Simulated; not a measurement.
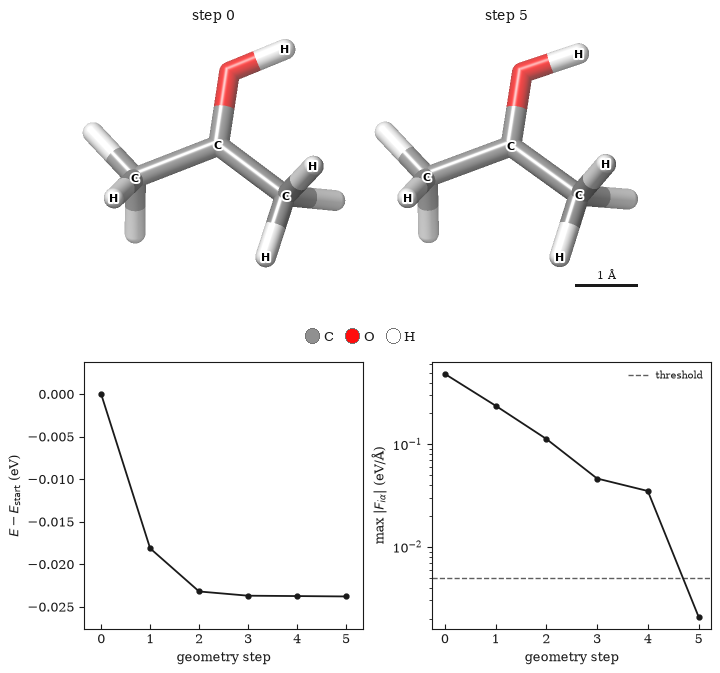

First and last geometry of a relaxation of C$_{3}$H$_{7}$O (charge +1), with the history of the run. Style: stick. Shown at a tilt.

These are results of RKS PBE0-D4/def2-TZVP, not measurements. (force threshold 0.005 eV/Å; at most 200 steps)

What do the curves and the structures tell?

Answer. It converged. The atom that moves furthest after the best rigid fit is an H atom (0.075 Å). Largest moves by element: H 0.075 Å, C 0.020 Å, O 0.010 Å. Some distances before and after: C–C 1.463 → 1.469 Å, C–H 1.094 → 1.098 Å. Among the angles between lasting bonds that change: C–O–H 118.0° → 114.4°. The energy falls by 0.024 eV in 5 geometry steps. The largest force component goes from 0.49 to 0.0021 eV/Å.

Timing: the PBE0-D4/def2-TZVP relaxation behind this (11 atoms in its input) took 14 s (wall time) on 4 threads (processor not recorded). The program was a development build.
